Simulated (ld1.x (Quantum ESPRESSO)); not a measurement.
**A TM potential for promethium, from input to tests**

Task: generate the file, and judge it by its errors in other configurations, its logarithmic derivatives, its ghosts and its cutoff.

The numbers are computed with ld1.x (Quantum ESPRESSO) 7.5 (LDA (PZ), scalar-relativistic, spin-unpolarised reference atom).

**1. The design**

Typed settings, in words:

```json
{
 "element": "promethium (Pm, Z = 61)",
 "type": "norm-conserving Troullier–Martins (Kleinman–Bylander form)",
 "frozen core": "[Xe]",
 "valence charge": "7",
 "reference configuration": "4f5 5d0 6s0.5 6p0 (charge +1.5)",
 "partial waves": "6s (bound): rc 2.55 bohr; 6p (bound, empty): rc 3.45 bohr; 4f (bound): rc 1.05 bohr; 5d (bound, empty): rc 3.15 bohr",
 "local potential": "the d channel",
 "core correction": "Bessel-smoothed model core, default radius (core density twice the valence density)"
}
```

The nodes and maxima of the atom's own shells, from an earlier all-electron run, set the scale for the radii.

All-electron outer shells of the reference configuration (LDA (PZ), scalar-relativistic, ld1.x):

```tsv
shell	level (eV)	outermost node (bohr)	outermost maximum (bohr)
5s	-51.60	0.70	1.29
5p	-32.31	0.75	1.46
4f	-11.85	–	0.64
6s	-11.17	1.72	3.37
5d	-10.58	0.86	2.12
6p	-7.64	2.04	4.16
```

**2. Generating the potential**

Input file Pm.in:

```
 &input
   title='Pm', zed=61., rel=1, dft='PZ', iswitch=3,
   config='[Xe] 4f5 5d0 6s0.5 6p0',
   nld=4, rlderiv=3.75, eminld=-3.0, emaxld=5.0, deld=0.02
 /
 &inputp
   pseudotype=2, tm=.true., lloc=2,
   nlcc=.true., new_core_ps=.true.,
   file_pseudopw='Pm.UPF', file_wfcaegen='ae.wfc', file_wfcncgen='nc.wfc', file_beta='beta', file_chi='chi'
 /
4
6S  1  0   0.50   0.00  2.55  2.55  0.0
6P  2  1   0.00   0.00  3.45  3.45  0.0
4F  4  3   5.00   0.00  1.05  1.05  0.0
5D  3  2   0.00   0.00  3.15  3.15  0.0
 &test
   configts(1)='4f5 5d0 6s0.5 6p0'
 /
```

Launch:

```
ld1.x < Pm.in > Pm.out
```

Output in Pm.out (without the banner and most projector matrices):

```text
     Program LD1 v.7.5
     --------------------------- All-electron run ----------------------------

     Pm
     scalar relativistic calculation

     atomic number is 61.00
     dft =PZ   lsd =0 sic =0 latt =0  beta=0.20 tr2=1.0E-14
     Exchange-correlation= PZ
                           (   1   1   0   0   0   0   0)
     mesh =1259 r(mesh) = 100.89962 a.u. xmin = -7.00 dx = 0.01250
     1 Ry =  13.60569312 eV, c = 137.03599908

     n l     nl                  e(Ry)          e(Ha)          e(eV)
     1 0     1S 1( 2.00)     -3306.6871     -1653.3436    -44989.7705
     2 0     2S 1( 2.00)      -538.2893      -269.1446     -7323.7990
     2 1     2P 1( 6.00)      -481.0019      -240.5010     -6544.3646
     3 0     3S 1( 2.00)      -117.8862       -58.9431     -1603.9233
     3 1     3P 1( 6.00)       -99.8977       -49.9488     -1359.1770
     4 0     4S 1( 2.00)       -23.9618       -11.9809      -326.0174
     4 1     4P 1( 6.00)       -18.0553        -9.0276      -245.6546
     3 2     3D 1(10.00)       -75.1845       -37.5922     -1022.9368
     5 0     5S 1( 2.00)        -3.7922        -1.8961       -51.5954
     5 1     5P 1( 6.00)        -2.3751        -1.1875       -32.3145
     4 2     4D 1(10.00)        -9.7122        -4.8561      -132.1406
     4 3     4F 1( 5.00)        -0.8709        -0.4355       -11.8496
     5 2     5D 1( 0.00)        -0.7774        -0.3887       -10.5769
     6 0     6S 1( 0.50)        -0.8207        -0.4103       -11.1658
     6 1     6P 1( 0.00)        -0.5618        -0.2809        -7.6437

     final scf error:  8.7E-16 reached in  28 iterations

     Etot =  -20026.226217 Ry,  -10013.113109 Ha, -272470.688322 eV

     Ekin =   21356.181684 Ry,   10678.090842 Ha,  290565.654270 eV
     Encl =  -48667.701024 Ry,  -24333.850512 Ha, -662157.805134 eV
     Eh   =    7727.961866 Ry,    3863.980933 Ha,  105144.277619 eV
     Exc  =    -442.668743 Ry,    -221.334372 Ha,   -6022.815076 eV

     normalization and overlap integrals

     s(1S/1S) =  1.000000  <r> =   0.0232  <r2> =    0.0007  r(max) =   0.0148
     s(2S/2S) =  1.000000  <r> =   0.0990  <r2> =    0.0116  r(max) =   0.0843
     s(2P/2P) =  1.000000  <r> =   0.0871  <r2> =    0.0093  r(max) =   0.0673
     s(3S/3S) =  1.000000  <r> =   0.2608  <r2> =    0.0777  r(max) =   0.2379
     s(3P/3P) =  1.000000  <r> =   0.2590  <r2> =    0.0777  r(max) =   0.2350
     s(4S/4S) =  1.000000  <r> =   0.5932  <r2> =    0.3973  r(max) =   0.5497
     s(4P/4P) =  1.000000  <r> =   0.6282  <r2> =    0.4490  r(max) =   0.5779
     s(3D/3D) =  1.000000  <r> =   0.2363  <r2> =    0.0657  r(max) =   0.1924
     s(5S/5S) =  1.000000  <r> =   1.4377  <r2> =    2.3265  r(max) =   1.2861
     s(5P/5P) =  1.000000  <r> =   1.6859  <r2> =    3.2280  r(max) =   1.4574
     s(4D/4D) =  1.000000  <r> =   0.6888  <r2> =    0.5510  r(max) =   0.6000
     s(4F/4F) =  1.000000  <r> =   1.0421  <r2> =    1.4874  r(max) =   0.6387
     s(5D/5D) =  1.000000  <r> =   2.6951  <r2> =    8.5337  r(max) =   2.1204
     s(6S/6S) =  1.000000  <r> =   3.7479  <r2> =   15.7160  r(max) =   3.3674
     s(6P/6P) =  1.000000  <r> =   4.6398  <r2> =   24.1012  r(max) =   4.1646

     ------------------------ End of All-electron run ------------------------

     --------------------- Generating NC pseudopotential ---------------------

      Generating local pot.: lloc=2, matching radius rcloc =   3.1500

      Computing core charge for nlcc:

       r > 2.90 : true rho core
      Core charge pseudized with two Bessel functions
      Integrated core pseudo-charge :   6.42

      Wfc   6S  rcut= 2.558  Using Troullier-Martins method

      Wfc   6P  rcut= 3.453  Using Troullier-Martins method

      Wfc   4F  rcut= 1.040  Using Troullier-Martins method

     ------------------- End of pseudopotential generation -------------------

     [... the all-electron block is printed once more ...]


     Computing logarithmic derivative in   3.74490
     Computing logarithmic derivative in   3.74490
     Computing the partial wave expansion
     R is outside the sphere for l=    0 j= 0.00
     R is outside the sphere for l=    1 j= 0.00
       no projector for channel:   2
     R is outside the sphere for l=    3 j= 0.00

     ---------------------- Testing the pseudopotential ----------------------

     Pm
     scalar relativistic calculation

     atomic number is 61.00   valence charge is  7.00
     dft =PZ   lsd =0 sic =0 latt =0  beta=0.20 tr2=1.0E-14
     mesh =1259 r(mesh) = 100.89962 xmin = -7.00 dx = 0.01250

     n l     nl             e AE (Ry)        e PS (Ry)    De AE-PS (Ry)
     4 3     4F   1( 5.00)       -0.87093       -0.87082       -0.00011
     3 2     5D   1( 0.00)       -0.77739       -0.77739        0.00000
     1 0     6S   1( 0.50)       -0.82067       -0.82067       -0.00000
     2 1     6P   1( 0.00)       -0.56180       -0.56180       -0.00000

     eps = 8.6E-15  iter =  5

     Etot =  -20026.226217 Ry,  -10013.113109 Ha, -272470.688322 eV
     Etotps =   -32.895739 Ry,     -16.447869 Ha,    -447.569326 eV

     Ekin =     131.409958 Ry,      65.704979 Ha,    1787.923566 eV
     Encl =     -67.756612 Ry,     -33.878306 Ha,    -921.875675 eV
     Ehrt =      24.099126 Ry,      12.049563 Ha,     327.885314 eV
     Ecxc =     -13.390913 Ry,      -6.695456 Ha,    -182.192647 eV
     (Ecc =      -5.193869 Ry,      -2.596934 Ha,     -70.666187 eV)
     Epseu=    -107.257298 Ry,     -53.628649 Ha,   -1459.309884 eV

     ---------------------- End of pseudopotential test ----------------------
```

Run time: 2.3 s. Hardware: 1 thread, shared host. (Generation and the later configuration tests together.)

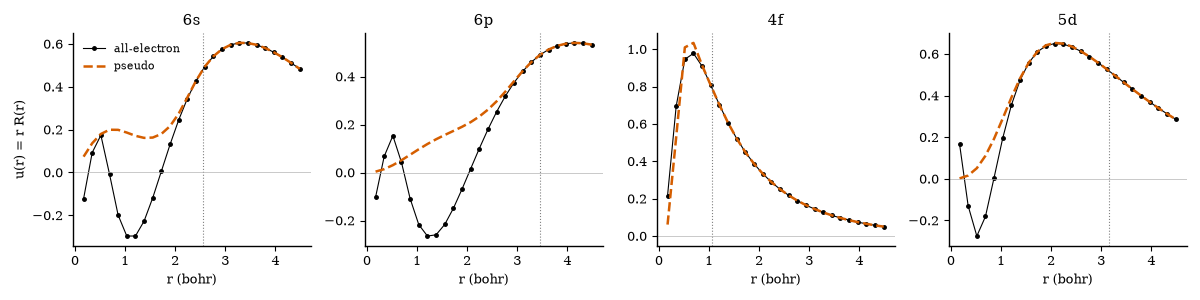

All-electron and pseudo partial waves (6s, 6p, 4f, 5d), with the matching radii dotted. The curves join 26 sampled radii, too few to resolve the innermost nodes.

[end of part 1 of 2]
